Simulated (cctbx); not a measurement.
# Structure factors of KBr: free atoms against the crystal

KBr in the cubic space group Pm3̄m, with a = 4.042 Å. Static structure factors of the conventional cell, from a density by PBE in GPAW (a 450 eV cutoff and 5 × 5 × 5 k-points), are set against those of free spherical atoms at the same places. The cell and the atoms were relaxed with PBE first. The right panel gives the relative changes of the structure factors for X-rays and for electrons, without the weakest reflections.

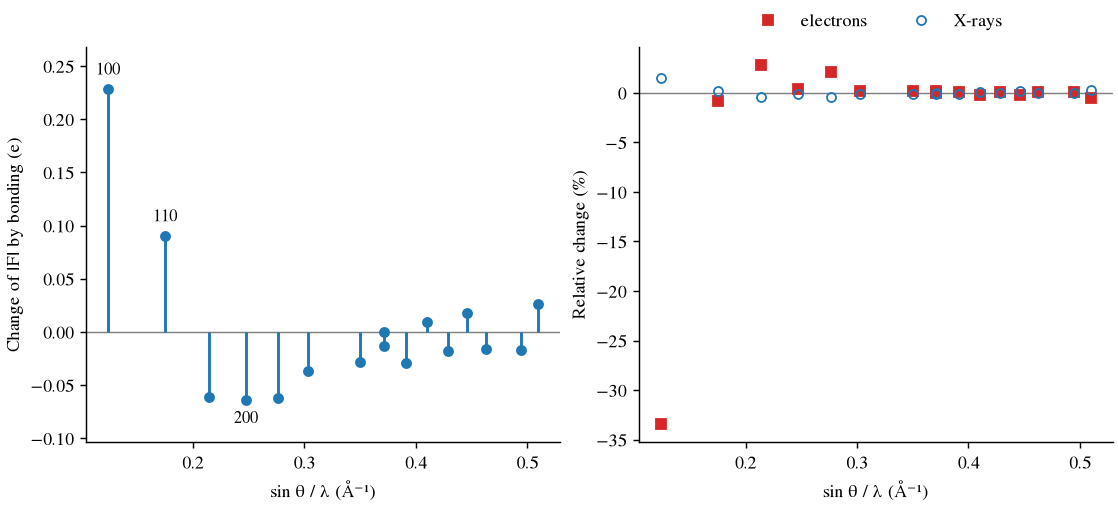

Among the reflections shown the largest change is on 100: |F| goes from 15.32 to 15.55 e, a change of +1.5 %. Past 0.35 Å⁻¹ no reflection shown changes by more than 0.03 e. Bonding rearranges the outer electrons, which are spread out and therefore scatter to small angles alone. Electrons feel the nuclei and the electrons together, and at low angles the two nearly cancel, so the same change of density weighs more: for electrons the structure factor of 100 changes by −33.5 %, for X-rays by 1.5 %.

| reflection | d (Å) | free atoms (e) | crystal (e) | change (e) |
| --- | --- | --- | --- | --- |
| 100 | 4.042 | 15.32 | 15.55 | 0.228 |
| 110 | 2.858 | 43.40 | 43.49 | 0.090 |
| 111 | 2.333 | 13.83 | 13.77 | −0.061 |
| 200 | 2.021 | 38.12 | 38.05 | −0.064 |
| 210 | 1.808 | 13.10 | 13.04 | −0.062 |
| 211 | 1.650 | 34.67 | 34.63 | −0.037 |
| 220 | 1.429 | 32.20 | 32.17 | −0.028 |
| 221 | 1.347 | 12.10 | 12.10 | 0.000 |

KBr normally takes another structure (Fm3̄m).

Unless a measurement is named, the values are calculated.

Measured cost of this study's runs, whether or not they are used above (KBr), on shared hosts:

| program | run | level | atoms | k-mesh | cutoff | hardware | wall time |
| --- | --- | --- | --- | --- | --- | --- | --- |
| GPAW | SCF and density | PBE | 2 | 5×5×5 | 450 eV | 4 MPI ranks of AMD EPYC 9B14 (Zen 4) | 4.7 s |
| cctbx | structure factors | – | – | – | – | 1 thread of AMD EPYC 9B14 (Zen 4) | 0.25 s |

Each time is that of one step. Some steps read the files of earlier runs, which need not all be listed here.
